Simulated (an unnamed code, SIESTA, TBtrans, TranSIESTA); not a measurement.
# Green-function transport: Al chain with an O atom bridging one bond (relaxed at zero bias, lead layers held), part 2 of 5

Aim: how much does the transmission of Al chain with an O atom bridging one bond (relaxed at zero bias, lead layers held) hang on the level of theory, and what does each level cost? The current runs along the third cell vector; the first and last atoms are layers of the leads.

SIESTA 5.4.2, the unnamed code, TranSIESTA 5.4.2 and TBtrans 5.4.2; PBE, numerical atomic orbitals (DZP), PseudoDojo norm-conserving files converted to PSML; other levels are named step by step (the session's first sound run).

So far. Step 2 (Relaxation with the leads held): The path lists 30 of the run's 31 geometries; the energy of the last one is missing from the table. From the first geometry to the last the energy changes by -0.650 eV.

## (3) The same cell by plane waves

This step: PBE, plane waves with PAW; transmission by layers (unnamed code).

Plane waves have no basis tied to the atoms, so this run checks the orbital bases from outside. It uses PAW potentials and a periodic cell whose end atoms stand for the leads. Level: PBE, plane waves with PAW; transmission by layers.

File input.yaml:

```yaml
crystal:
  lattice:
    - [9.0, 0.0, 0.0]
    - [0.0, 9.0, 0.0]
    - [0.0, 0.0, 29.0]
  atoms:
    - { symbol: Al, position: [0.5000000001, 0.5000000001, 0.0413793104] }
    - { symbol: Al, position: [0.5000000001, 0.5000000001, 0.1241379311] }
    - { symbol: Al, position: [0.5000000001, 0.5000000001, 0.2068965518] }
    - { symbol: Al, position: [0.5000000001, 0.5000000001, 0.2896551725] }
    - { symbol: Al, position: [0.4628639308, 0.5000000224, 0.3719211597] }
    - { symbol: Al, position: [0.4156168376, 0.4999997512, 0.4581037873] }
    - { symbol: O, position: [0.5602274814, 0.4999995657, 0.5000643368] }
    - { symbol: Al, position: [0.4155723422, 0.4999999572, 0.5420006369] }
    - { symbol: Al, position: [0.4623670917, 0.5000000555, 0.6281540201] }
    - { symbol: Al, position: [0.5000000001, 0.5000000001, 0.7103448277] }
    - { symbol: Al, position: [0.5000000001, 0.5000000001, 0.7931034484] }
    - { symbol: Al, position: [0.5000000001, 0.5000000001, 0.8758620691] }
    - { symbol: Al, position: [0.5000000001, 0.5000000001, 0.9586206898] }
kpoints:
  mp_grid: { grid: [1, 1, 3] }
hamiltonian:
  xc: pbe
scf:
  occupations: { method: fermi_dirac, width: 0.05 }
output:
  transmission:
    leads: [[0, 1]]
    e_range: [-2.0, 2.0]
    de: 0.05
    kmesh: [1, 1]
    reduced_basis: true
  write_potential: true
  write_density: true
  volumetric_format: npy
```

Started as:

```bash
$ dft run input.yaml --threads 2 --pin off --max-ram 4096MiB --backend cpu --events-out ev --progress --plain --runs-dir out
```

Numbers of over 12 decimals in the logs are rounded to 6 here.

The log of the run:

```text
Warning: the atoms were moved onto the symmetric positions of the space group found under crystal.symmetry.tolerance 1.0e-5 (fractional; no operation is sought that the atoms, as they stand in a round, miss by more than twice it, and no atom is moved by as much as it), and the run uses the moved positions. Before a round's move an operation carried an atom to 6.92e-6 Å from where it should land, the largest such dist [...]
Engine: dft, aarch64-unknown-linux-gnu
Pseudopotentials: kind: paw
Pseudopotential: Al, paw, valence charge 3, recommended cutoff 420 eV (normal), Al.paw
Pseudopotential: O, paw, valence charge 6, recommended cutoff 420 eV (normal), O.paw
Functional definition: PBE
  parameter kappa = 0.804
  parameter beta = 0.066725
  exchange = pbe_x(kappa = kappa, mu = beta*pi^2/3)
  correlation = pbe_c(beta = beta)
Crystal: 13 atoms, lattice volume = 2349.000 Å³
Basis set: ecut = 420 eV, 45837 PW (Γ)
Bands: 34, of which v1, the nominal top of the filled ones, is band 21 counted from 1 (20 counted from 0)
Symmetry: 2 space group operations
Space group: Pm (ITA 6), of the structure as read, at distance tolerance 1.3e-4 Å
k-points: 2 of 3 (time reversal used)
Non-local potential: Al, projectors of the file, l = 0: 2, l = 1: 2, l = 2: 1
Non-local potential: O, projectors of the file, l = 0: 2, l = 1: 2, l = 2: 1
PAW form: soft (Blöchl's): semilocal exchange-correlation on the pseudo side does not see the compensation charge
PAW one-centre angular grid: Al, 110 points (default); XC on 64 Gauss nodes
PAW one-centre angular grid: O, 110 points (default); XC on 64 Gauss nodes
Initial density: superposition of atomic densities (neutral atoms: chi_scale 0, normalization atom), corrected by the library's trained network
Initial wavefunctions: pseudopotential atomic-orbital guess
Functional: x = pbe(κ = 0.804, μ = 0.219515), c = pbe(β = 0.066725)
SCF iter   1: F=—  HF=-6996.423103 eV  |F-HF|=—  |Δ(HF+E_count)|=         —  Δρ=2.87e-3  dr2=1.40e0  ethr=1.77e-3  ⟨swp⟩=14.5  Hψ=422  notcnv=0
preconditioner: auto → LDOS  [metal: Δε(μ)=0.038 eV  Ē_g=4.351 eV  σ=0.050 eV  W_gap=0.19  n_scr=92 (ndim 8)  ℏωp=4.8 eV  f_vac=0.614  D(μ)=20.24/eV (n_scr^D=74)  β→1.0]
SCF iter   2: F=—  HF=-6996.332256 eV  |F-HF|=—  |Δ(HF+E_count)|=   9.08e-2  Δρ=1.66e-3  dr2=3.97e-1  ethr=1.77e-3  ⟨swp⟩=3.0  Hψ=126  notcnv=0  defer=1
SCF iter   3: F=—  HF=-6996.330640 eV  |F-HF|=—  |Δ(HF+E_count)|=   1.62e-3  Δρ=1.13e-3  dr2=5.47e-1  ethr=9.46e-4  ⟨swp⟩=2.0  Hψ=95  notcnv=0  defer=2
SCF iter   4: F=—  HF=-6996.312071 eV  |F-HF|=—  |Δ(HF+E_count)|=   1.86e-2  Δρ=4.17e-4  dr2=2.78e-2  ethr=9.46e-4  ⟨swp⟩=1.0  Hψ=66  notcnv=0  defer=2
SCF iter   5: F=—  HF=-6996.311695 eV  |F-HF|=—  |Δ(HF+E_count)|=   3.76e-4  Δρ=2.04e-4  dr2=4.31e-3  ethr=6.61e-5  ⟨swp⟩=1.0  Hψ=66  notcnv=0  defer=2
SCF iter   6: F=—  HF=-6996.312005 eV  |F-HF|=—  |Δ(HF+E_count)|=   3.09e-4  Δρ=9.65e-5  dr2=9.70e-4  ethr=1.03e-5  ⟨swp⟩=1.0  Hψ=66  notcnv=0  defer=2
SCF iter   7: F=—  HF=-6996.312031 eV  |F-HF|=—  |Δ(HF+E_count)|=   2.59e-5  Δρ=6.13e-5  dr2=2.33e-4  ethr=2.31e-6  ⟨swp⟩=3.0  Hψ=109  notcnv=0  defer=2
SCF iter   8: F=—  HF=-6996.312027 eV  |F-HF|=—  |Δ(HF+E_count)|=   3.48e-6  Δρ=3.09e-5  dr2=8.17e-5  ethr=5.55e-7  ⟨swp⟩=2.5  Hψ=103  notcnv=0  defer=2
SCF iter   9: F=—  HF=-6996.312042 eV  |F-HF|=—  |Δ(HF+E_count)|=   1.51e-5  Δρ=1.04e-5  dr2=2.15e-5  ethr=1.94e-7  ⟨swp⟩=3.0  Hψ=112  notcnv=0  defer=2
SCF iter  10: F=—  HF=-6996.312043 eV  |F-HF|=—  |Δ(HF+E_count)|=   7.40e-7  Δρ=7.54e-6  dr2=1.01e-5  ethr=5.13e-8  ⟨swp⟩=1.0  Hψ=66  notcnv=0  defer=2
SCF iter  11: F=—  HF=-6996.312043 eV  |F-HF|=—  |Δ(HF+E_count)|=   1.67e-8  Δρ=3.38e-6  dr2=3.46e-6  ethr=2.41e-8  ⟨swp⟩=1.0  Hψ=66  notcnv=0  defer=2
SCF iter  12: F=-6996.312043 eV  HF=-6996.312043 eV  |F-HF|=3.14e-8  |Δ(HF+E_count)|=   9.20e-8  Δρ=1.14e-6  dr2=6.94e-8  ethr=2.38e-10  ⟨swp⟩=14.0  Hψ=290  notcnv=0
SCF 1 converged in 12 iterations: F = -6996.312043 eV  dr2 = 6.94e-8
  greatest PAW one-centre occupation: 0.870 electrons in one spin orbital (limit 2), on the O atom at site 6 (counted from 0), in its partial waves of l = 0
transmission: 36 of 216 steps passed
transmission: 72 of 216 steps passed
[...]
transmission: 216 of 216 steps passed
WARN: The output density's exchange-correlation potential varies sharply where the density is thin. Do not read a vacuum level from v_tot or v_xc, or from such a field of the output density. On a cell that repeats whose density bears no net charge and no dipole along the vacuum's axis use v_es (v_loc + v_h of the components); under efield.dipole_correction with no amplitude use v_es + v_field, which holds any externa [...]
SCF converged after 12 iterations
Free energy (F): -6996.312043 eV
Harris-Foulkes:  -6996.312043 eV  (|F-HF|=3.14e-8)
Internal energy: -6996.151851 eV  (E = F + TS)
E sigma→0 (E₀):  -6996.231947 eV
Entropy (-TS):   -0.160192 eV (-12.322 meV/atom)
Fermi energy:    -3.052401 eV
--- Per-component energies (eV) ---
  E_band       = -293.031670
  E_kinetic    = 406.992871
  E_local      = -2272.986844  (includes V_loc(G=0)·N_el)
  E_nonlocal   = 182.491548
  E_hartree    = 933.318066
  E_xc         = -516.871506
  E_vxc        = -395.310329  (∫ρ·V_xc dr)
  E_paw        = -5767.291837  (= ΣΔE_a)
  E_vpaw       = -80.853520  (= ΣTr[D̂ρ^β])
  E_aug_tail   = 0.002386  (compensation charges beyond the density's cutoff)
  E_ewald      = 38.193465
  E_smearing   = -0.160192  (= −TS)
  E_closure    = -0.000000  (closes the sum)
  Σ components = -6996.312043   (vs F -6996.312043, Δ=0.00e0)
--- Band table (eV) ---
  k-point 0: bands = [... 17 lower, -3.3846, -3.2627, -3.2371, -3.0796, -3.0294, -2.8151, -2.7548, -2.4397, ... 9 higher]
  k-point 1: bands = [... 17 lower, -3.3856, -3.2600, -3.2382, -3.0814, -3.0310, -2.8202, -2.7363, -2.4164, ... 9 higher]
--- Transmission ---
  basis      : 717 plane waves across, 36 finite elements along
  points     : 1, standing for a mesh of 1 x 1
  energies   : 81 from -2.000000 to 2.000000 eV about the Fermi level, 0.050000 eV apart; the leads are filled to 0.000000 eV, and channels, transmission and decay are at 0.000000 eV
  crystal 0  : Al1, at the sites [0, 1], period 2.4000 Å, over 19.20 Å; its Hamiltonian steps by up to 31.6 meV: too much for a lead, lay more layers or, if its atoms are ordered, name the step of that order
    offset         : up to 0.0000 Å between an atom of the period and one for which it stands
    channels       : 2.000000e0 a spin
    conductance    : none, the energies end too early or step too widely for 300 K: set another output.transmission.e_range or a lower de, or, where they end at an eighth of basis.ecutwfc, a higher one
  junction   : crystal 0 to crystal 0, 0.70 to 27.30 Å
    transmission   : 3.289890e-4 a spin
    error estimate : 1.120646e-7 a spin from the reduction of the transverse basis, at the most 4.136176e-5 at 0.850000 eV
    conductance    : none, the energies end too early or step too widely for 300 K: set another output.transmission.e_range or a lower de, or, where they end at an eighth of basis.ecutwfc, a higher one
```

Elapsed: 2.6 min, on 2 threads of Arm Neoverse V1, shared host; peak memory 1.4 GiB; 3.8 min of CPU time.

This step gave:

- free energy: -6996.3120 eV
- transmission at the Fermi level: 3.29e-4

One spin. Table of transmission by energy, zero at the Fermi level:

```
energy (eV)  transmission
     -2.000         0.239
     -1.800         0.211
     -1.600         0.164
     -1.400        0.0936
     -1.200             0
     -1.000             0
     -0.800             0
     -0.600             0
     -0.400             0
     -0.200       0.00123
      0.000        3.3e-4
      0.200       0.00149
      0.400        0.0169
      0.600         0.129
      0.800          1.00
      1.000         0.758
      1.200          1.03
      1.400          1.23
      1.600          1.43
      1.800          1.63
      2.000          1.81
```

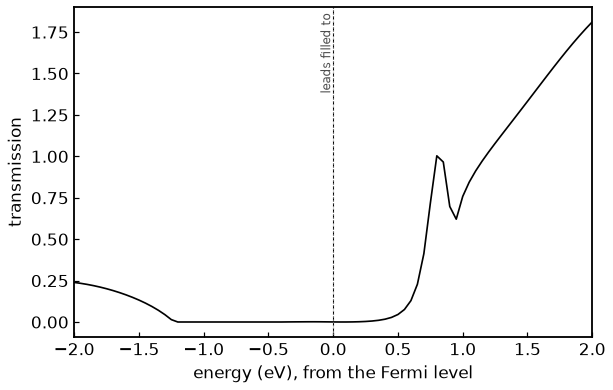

Transmission against energy.

One spin. Table of open channels of the lead by energy, zero at the Fermi level:

```
energy (eV)  open channels of the lead
     -2.000                          1
     -1.800                          1
     -1.600                          1
     -1.400                          1
     -1.200                          0
     -1.000                          0
     -0.800                          0
     -0.600                          0
     -0.400                          0
     -0.200                          2
      0.000                          2
      0.200                          2
      0.400                          2
      0.600                          2
      0.800                          2
      1.000                          3
      1.200                          3
      1.400                          3
      1.600                          3
      1.800                          3
      2.000                          3
```

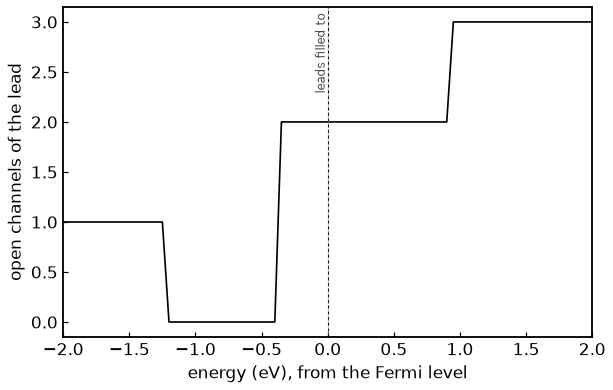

Open channels of the lead, plotted against energy.

The transmission at the Fermi level is 3.3e-4.

## (4) The electrode

This step: PBE, numerical atomic orbitals (DZP), PseudoDojo norm-conserving files converted to PSML; periodic bulk run (SIESTA 5.4.2).

System of this step: principal layer of the lead. The cell holds 4 atoms: 4 Al. Its edges and angles: a = 9.000 Å, b = 9.000 Å, c = 9.600 Å, α = 90.0°, β = 90.0°, γ = 90.0°. Vacuum lies along a and b. The structure's axis is c.

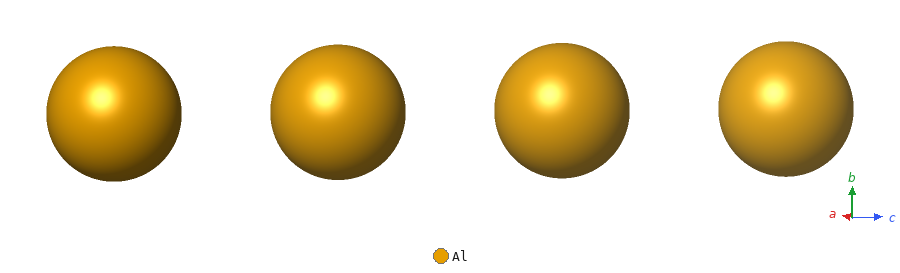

The cell of this step (aluminium orange).

First the electrode alone: a periodic run of one principal layer, saved for the self-energies. Its Fermi level is the reference for all that follows.

File ELEC.fdf:

```
SystemLabel ELEC
NumberOfAtoms 4
NumberOfSpecies 2
%block ChemicalSpeciesLabel
  1 13 Al
  2 8 O
%endblock ChemicalSpeciesLabel
LatticeConstant 1.0 Ang
%block LatticeVectors
  9.000000 0.000000 0.000000
  0.000000 9.000000 0.000000
  0.000000 0.000000 9.600000
%endblock LatticeVectors
AtomicCoordinatesFormat Ang
%block AtomicCoordinatesAndAtomicSpecies
  4.500000 4.500000 1.200000 1
  4.500000 4.500000 3.600000 1
  4.500000 4.500000 6.000000 1
  4.500000 4.500000 8.400000 1
%endblock AtomicCoordinatesAndAtomicSpecies
XC.Functional GGA
XC.Authors PBE
PAO.BasisSize DZP
PAO.EnergyShift 0.01 Ry
PAO.SplitNorm 0.15
Mesh.Cutoff 300 Ry
ElectronicTemperature 300 K
Spin non-polarized
MaxSCFIterations 200
SCF.MustConverge true
SCF.DM.Tolerance 0.0001
SCF.H.Tolerance 0.001 eV
SCF.Mixer.Method Pulay
SCF.Mixer.Weight 0.1
SCF.Mixer.History 10
WriteMullikenPop 1
%block kgrid.MonkhorstPack
  1 0 0 0.0
  0 1 0 0.0
  0 0 32 0.0
%endblock kgrid.MonkhorstPack
Diag.ParallelOverK true
TS.HS.Save true
TS.DE.Save true
```

Started as:

```bash
$ OMP_NUM_THREADS=1 mpirun -n 2 siesta ELEC.fdf > dzp.lead.out
```

The log of the run:

```text
[set-up: chosen lines alone; mixer, timer, moment and ruler lines and repeats of a warning are left out throughout]
                           *  WELCOME TO SIESTA  *
reinit: Reading from file ELEC.fdf
reinit: System Label: ELEC
%block PAO.Basis                 # Define Basis set
# WARNING: This information might be incomplete!
Al                    2                    # Species label, number of l-shells
 n=3   0   2                         # n, l, Nzeta
   6.130      4.449
   1.000      1.000
 n=3   1   2 P   1                   # n, l, Nzeta, Polarization, NzetaPol
   7.969      5.883
   1.000      1.000
O                     2                    # Species label, number of l-shells
 n=2   0   2                         # n, l, Nzeta
   3.532      2.299
   1.000      1.000
 n=2   1   2 P   1                   # n, l, Nzeta, Polarization, NzetaPol
   4.300      2.782
   1.000      1.000
%endblock PAO.Basis
siesta: System type = chain
initatomlists: Number of atoms, orbitals, and projectors:      4    52    72
redata: Spin configuration                          = none
redata: Mesh Cutoff                                 =   300.0000 Ry
redata: Max. number of SCF Iter                     =      200
Total number of electrons:    12.000000
siesta: k-grid: Number of k-points = 17
Attempting to read DM from file... Failed...
InitMesh: MESH = 96 x 96 x 108 = 995328
InitMesh: Mesh cutoff (required, used) =   300.000   314.456 Ry
[...]
iscf     Eharris(eV)        E_KS(eV)     FreeEng(eV)     dDmax    Ef(eV) dHmax(eV)
   scf:    1     -243.498227     -243.576403     -243.588182  1.621173 -3.955041  0.448388
   scf:    2     -243.589379     -243.582953     -243.594729  0.003468 -3.941407  0.379863
   scf:    3     -243.617457     -243.601992     -243.613750  0.018728 -3.873687  0.027453
   scf:    4     -243.603156     -243.602618     -243.614375  0.003352 -3.914920  0.012428
   scf:    5     -243.602630     -243.602625     -243.614381  0.000445 -3.909402  0.000601
   scf:    6     -243.602625     -243.602625     -243.614381  0.000073 -3.908970  0.000008
SCF Convergence by DM+H criterion
max |DM_out - DM_in|         :     0.0000731414
max |H_out - H_in|      (eV) :     0.0000080384
SCF cycle converged after 6 iterations
[...]
siesta: E_KS(eV) =             -243.6026
[...]
Max    0.000000    constrained
[...]
siesta: Final energy (eV):
siesta:  Band Struct. =     -83.016327
siesta:       Kinetic =      80.159690
siesta:       Hartree =     146.834495
siesta:         Edftu =       0.000000
siesta:       Eso     =       0.000000
siesta:    Ext. field =       0.000000
siesta:         Exch. =     -94.309491
siesta:         Corr. =     -12.660214
siesta:     Bulk bias =       0.000000
siesta:   Exch.-corr. =    -106.969705
siesta:  Ion-electron =    -353.886549
siesta:       Ion-ion =      -9.740555
siesta:       Ekinion =       0.000000
siesta: D3 dispersion =       0.000000
siesta:         Total =    -243.602625
siesta:         Fermi =      -3.908970
[...]
WARNING: BASIS_ENTHALPY and BASIS_HARRIS_ENTHALPY files are deprecated. They will be removed in future releases.
[...]
Mulliken Atomic Populations:
Atom #   charge [q] valence [e]  Species
     1     0.000000    3.000000  Al
     2     0.000000    3.000000  Al
     3    -0.000000    3.000000  Al
     4    -0.000000    3.000000  Al
--------------------
 Total    -0.000000
[...]
Job completed
Job completed
```

Numbers from this step:

```yaml
free_energy: -243.6144 eV
fermi_energy: -3.909 eV
orbitals: 52
largest_coupling_past_the_next_principal_layer: 0 eV
```

SIESTA lists orbital radii in bohr. The longest on the lead's atoms, 7.97 bohr, is 4.22 Å, so two such orbitals overlap up to 8.43 Å; the nearest atoms of layers two apart are 12.00 Å apart. The projectors of the pseudopotentials let the Hamiltonian reach a little farther than the overlap.

The open system couples each principal layer to its neighbours alone. The stored Hamiltonian has no element past the next layer.

(Continued in part 3 of 5.)

[Logs are printed without paths, hosts, clocks, repeated set-up lines and the standing remarks that a program may print on its own settings, such as how far it seeks lower states.]

[Hosts, paths, dates, database ids (printed as entryN), source tags and the programs' standing remarks are cut or masked in the printed files.]

[The hand estimate by Mott's formula is printed only where it lies within 25 % of the full integral.]
